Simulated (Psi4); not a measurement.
**C3H6O2 (ethyl formate) at revPBE/6-31G(d) (spherical functions)**

Aim: the vertical singlet–triplet gap of C3H6O2 (ethyl formate) at revPBE/6-31G* (spherical functions), from 2 runs. 

The results are computed with Psi4 1.11.

6 further runs of the same task are left out: 6 that didn't finish.

## 1. Starting point

C3H6O2: 11 atoms, total charge 0, spin state singlet. As SMILES, `CCOC=O`. The shape is that of a PBE0-D4/def2-TZVP optimisation. This is one conformer, not always the lowest.

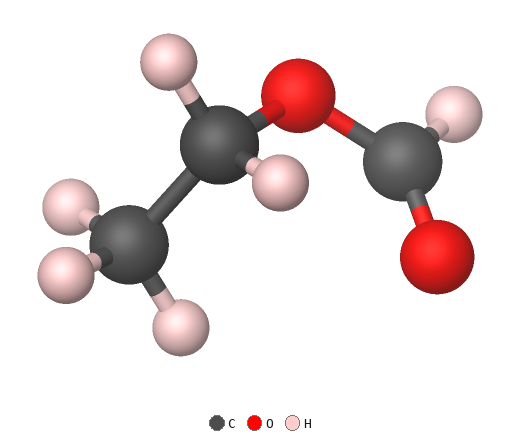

Viewed from a chosen angle; carbon dark grey, oxygen red, hydrogen pink.

## 2. Energy and forces at revPBE/6-31G(d) (spherical functions)

File job.inp:

```
memory 1.6 GB

molecule molecule1 {
  0 1
  C     -0.299500    -0.524900     1.232400
  C      0.160800     0.664100     0.426200
  O     -0.490700     0.711500    -0.855000
  C      0.057300    -0.014800    -1.824100
  O      1.038300    -0.694200    -1.733000
  H      0.156600    -0.494600     2.224600
  H     -0.004700    -1.457900     0.750600
  H     -1.384300    -0.515300     1.354300
  H      1.240500     0.642300     0.270000
  H     -0.114700     1.603600     0.905800
  H     -0.534200     0.107100    -2.743600
  units angstrom
  symmetry c1
  no_reorient
  no_com
}

set globals {
  basis 6-31G*
  puream true
  e_convergence 1e-09
  d_convergence 1e-08
  scf_type pk
  dft_radial_points 99
  dft_spherical_points 590
}

e_tot, wfn = gradient("revpbe", return_wfn=True)
oeprop(wfn, "LOWDIN_CHARGES", "MAYER_INDICES", "MULLIKEN_CHARGES", title="REVPBE")
```

On the command line:

```console
psi4 -n 1 job.inp job.out
```

job.out, cut to the lines that bear on the results:

```text
[...]
  Running in c1 symmetry.
[...]
  Nuclear repulsion =  181.403757946155991
[...]
  Multiplicity = 1
[...]
  Nalpha       = 20
  Nbeta        = 20
[...]
    Number of basis functions: 82
[...]
   @RKS iter   1:  -267.94432918708111   -1.58838e-01   1.04471e-02 DIIS/ADIIS
[...]
   @RKS iter  13:  -268.29299542219360   -1.81899e-12   2.67074e-09 DIIS
[...]
    Orbital Energies [Eh]
    ---------------------
    Doubly Occupied:
       1A    -18.826355     2A    -18.767352     3A    -10.014355
       4A     -9.956896     5A     -9.896785     6A     -1.017621
       7A     -0.932794     8A     -0.707424     9A     -0.608334
      10A     -0.515893    11A     -0.473831    12A     -0.422606
      13A     -0.404716    14A     -0.391079    15A     -0.357006
      16A     -0.340000    17A     -0.325411    18A     -0.293577
      19A     -0.257025    20A     -0.224553
[...]
  @RKS Final Energy:  -268.29299542219360
   => Energetics <=
    Nuclear Repulsion Energy =            181.4037579461559915
    One-Electron Energy =                -724.2251024167031801
    Two-Electron Energy =                 310.1773108870227134
    DFT Exchange-Correlation Energy =     -35.6489618386691234
    Empirical Dispersion Energy =           0.0000000000000000
    VV10 Nonlocal Energy =                  0.0000000000000000
    Total Energy =                       -268.2929954221935986
[...]
 Multipole Moments:
 ------------------------------------------------------------------------------------
     Multipole            Electronic (a.u.)      Nuclear  (a.u.)        Total (a.u.)
 ------------------------------------------------------------------------------------
 L = 1.  Multiply by 2.5417464519 to convert [e a0] to [Debye]
 Dipole X            :         -6.5393673            6.1446335           -0.3947338
 Dipole Y            :         -1.0947555            1.4550891            0.3603336
 Dipole Z            :         36.2798772          -35.7825311            0.4973461
 Magnitude           :                                                    0.7300741
[...]
  -Total Gradient:
     Atom            X                  Y                   Z
    ------   -----------------  -----------------  -----------------
       1        0.001073455162     0.003023922075    -0.003016701441
       2       -0.004563446177    -0.002294558437    -0.004214998077
       3        0.020266284435    -0.016797244770    -0.003765034934
       4        0.017474330598    -0.008063924286     0.013612365620
       5       -0.036485442588     0.026004813229    -0.000539326622
       6       -0.002994729048     0.000211768149    -0.007404598185
       7       -0.001886239788     0.006505899172     0.002979106114
       8        0.007692830593     0.000422030016    -0.001100135991
       9       -0.007803561971    -0.000158914694     0.000485799989
      10        0.001759763471    -0.006911166994    -0.003402790412
      11        0.005469554804    -0.001940535309     0.006369701960
[...]
  Mulliken Charges: (a.u.)
   Center  Symbol    Alpha    Beta     Spin     Total
       1     C     3.25134  3.25134  0.00000 -0.50268
       2     C     3.04518  3.04518  0.00000 -0.09037
       3     O     4.18337  4.18337  0.00000 -0.36675
       4     C     2.83454  2.83454  0.00000  0.33093
       5     O     4.18836  4.18836  0.00000 -0.37672
       6     H     0.41660  0.41660  0.00000  0.16680
       7     H     0.40474  0.40474  0.00000  0.19052
       8     H     0.41370  0.41370  0.00000  0.17260
       9     H     0.40996  0.40996  0.00000  0.18008
      10     H     0.41713  0.41713  0.00000  0.16574
      11     H     0.43507  0.43507  0.00000  0.12985
[...]
```

It took 72 s on 1 thread of Intel Xeon at 2.50GHz (Skylake/Cascade Lake), shared host; peak memory 0.96 GiB.

## 3. The triplet

File c3h6o2.xyz:

```xyz
11
C3H6O2
C     -0.299500    -0.524900     1.232400
C      0.160800     0.664100     0.426200
O     -0.490700     0.711500    -0.855000
C      0.057300    -0.014800    -1.824100
O      1.038300    -0.694200    -1.733000
H      0.156600    -0.494600     2.224600
H     -0.004700    -1.457900     0.750600
H     -1.384300    -0.515300     1.354300
H      1.240500     0.642300     0.270000
H     -0.114700     1.603600     0.905800
H     -0.534200     0.107100    -2.743600
```

File calc.py:

```python
import psi4

psi4.set_memory(1600000000)
psi4.set_num_threads(1)
psi4.set_output_file('run.log', False)

with open('c3h6o2.xyz') as f:
    atoms = ''.join(f.readlines()[2:])
molecule = psi4.geometry('0 3\n' + atoms + 'symmetry c1\nno_reorient\nno_com')

psi4.set_options({
    'basis': '6-31G*',
    'reference': 'uks',
    'puream': True,
    'e_convergence': 1e-09,
    'd_convergence': 1e-08,
    'scf_type': 'pk',
    'dft_radial_points': 99,
    'dft_spherical_points': 590,
    'maxiter': 200,
})

e_tot, wfn = psi4.gradient('revpbe', return_wfn=True)
psi4.oeprop(wfn, 'QUADRUPOLE', 'LOWDIN_CHARGES', 'MAYER_INDICES')
print('gradient / Eh bohr^-1')
print(e_tot.np.round(6))
print(f'energy = {wfn.energy():.10f} Eh')
for k, v in sorted(psi4.core.scalar_variables().items()):
    print(f'{k:45s} {v:18.10f}')
```

On the command line:

```console
python calc.py
```

run.log, cut to the lines that bear on the results:

```text
[...]
  Running in c1 symmetry.
[...]
  Nuclear repulsion =  181.403757946155991
[...]
  Multiplicity = 3
[...]
  Nalpha       = 21
  Nbeta        = 19
[...]
    Number of basis functions: 82
[...]
   @UKS iter   1:  -267.78109735899426    4.39346e-03   9.37728e-03 DIIS/ADIIS
[...]
   @UKS iter  16:  -268.09027758227927   -2.89901e-12   5.53150e-09 DIIS
[...]
   @S^2 Observed:                2.003124487E+00
[...]
  @UKS Final Energy:  -268.09027758227927
   => Energetics <=
    Nuclear Repulsion Energy =            181.4037579461559915
    One-Electron Energy =                -723.9386314625717205
    Two-Electron Energy =                 310.1170151448260413
    DFT Exchange-Correlation Energy =     -35.6724192106895899
    Empirical Dispersion Energy =           0.0000000000000000
    VV10 Nonlocal Energy =                  0.0000000000000000
    Total Energy =                       -268.0902775822792705
[...]
  -Total Gradient:
     Atom            X                  Y                   Z
    ------   -----------------  -----------------  -----------------
       1       -0.000153815927     0.002063422456    -0.006911756252
       2        0.004121656645     0.001043865100     0.007732081657
       3        0.026119465977    -0.046491345833    -0.060203065660
       4        0.145233092622    -0.080840156687     0.078929260166
       5       -0.164593708088     0.115948010226    -0.016146017594
       6       -0.003211534240     0.001270395076    -0.008213066757
       7       -0.002351717763     0.007472647270     0.003798299394
       8        0.007353773337     0.000178480360    -0.000515687484
       9       -0.010705631035    -0.001266671671    -0.001082923781
      10        0.003553295827    -0.007494522940    -0.003881561760
      11       -0.005362280699     0.008118275100     0.006498917369
[...]
```

Standard output:

```text
gradient / Eh bohr^-1
[[-1.54000e-04  2.06300e-03 -6.91200e-03]
 [ 4.12200e-03  1.04400e-03  7.73200e-03]
 [ 2.61190e-02 -4.64910e-02 -6.02030e-02]
 [ 1.45233e-01 -8.08400e-02  7.89290e-02]
 [-1.64594e-01  1.15948e-01 -1.61460e-02]
 [-3.21200e-03  1.27000e-03 -8.21300e-03]
 [-2.35200e-03  7.47300e-03  3.79800e-03]
 [ 7.35400e-03  1.78000e-04 -5.16000e-04]
 [-1.07060e-02 -1.26700e-03 -1.08300e-03]
 [ 3.55300e-03 -7.49500e-03 -3.88200e-03]
 [-5.36200e-03  8.11800e-03  6.49900e-03]]
energy = -268.0902775823 Eh
CURRENT ENERGY                                   -268.0902775823
CURRENT REFERENCE ENERGY                         -268.0902775823
DD SOLVATION ENERGY                                 0.0000000000
DFT FUNCTIONAL TOTAL ENERGY                      -268.0902775823
DFT TOTAL ENERGY                                 -268.0902775823
DFT VV10 ENERGY                                     0.0000000000
DFT XC ENERGY                                     -35.6724192107
GRID ELECTRONS ALPHA                               20.9999987843
GRID ELECTRONS BETA                                18.9999988157
GRID ELECTRONS TOTAL                               39.9999976000
NUCLEAR REPULSION ENERGY                          181.4037579462
ONE-ELECTRON ENERGY                              -723.9386314626
PCM POLARIZATION ENERGY                             0.0000000000
PE ENERGY                                           0.0000000000
SCF ITERATION ENERGY                             -268.0902775823
SCF ITERATIONS                                     16.0000000000
SCF TOTAL ENERGY                                 -268.0902775823
TWO-ELECTRON ENERGY                               310.1170151448
XC GRID RADIAL POINTS                              99.0000000000
XC GRID SPHERICAL POINTS                          590.0000000000
XC GRID TOTAL POINTS                           600970.0000000000
```

Run time: 2 min. Hardware: 1 thread of Intel Xeon at 2.50GHz (Skylake/Cascade Lake), shared host; peak memory 0.96 GiB.

## 4. Results

At revPBE/6-31G* (spherical functions):

| quantity | value |
| --- | --- |
| singlet: total energy | -268.29300 Eh |
| singlet: dipole moment | 1.86 D |
| singlet: HOMO energy | -6.11 eV |
| singlet: LUMO energy | -0.45 eV |
| singlet: HOMO–LUMO gap | 5.66 eV |
| singlet: largest force on an atom | 2.304 eV/Å |
| triplet: total energy | -268.09028 Eh |
| triplet: dipole moment | 1.37 D |
| triplet: HOMO energy (highest over α and β) | -0.80 eV |
| triplet: ⟨S²⟩ | 2.003 |
| triplet: largest force on an atom | 10.386 eV/Å |
| vertical energy of the triplet above the singlet | 5.516 eV |

At this shape the triplet lies 5.52 eV (532 kJ/mol) above the singlet. The largest force (singlet) is 2.30 eV/Å: the shape isn't a stationary point for this species at this level.
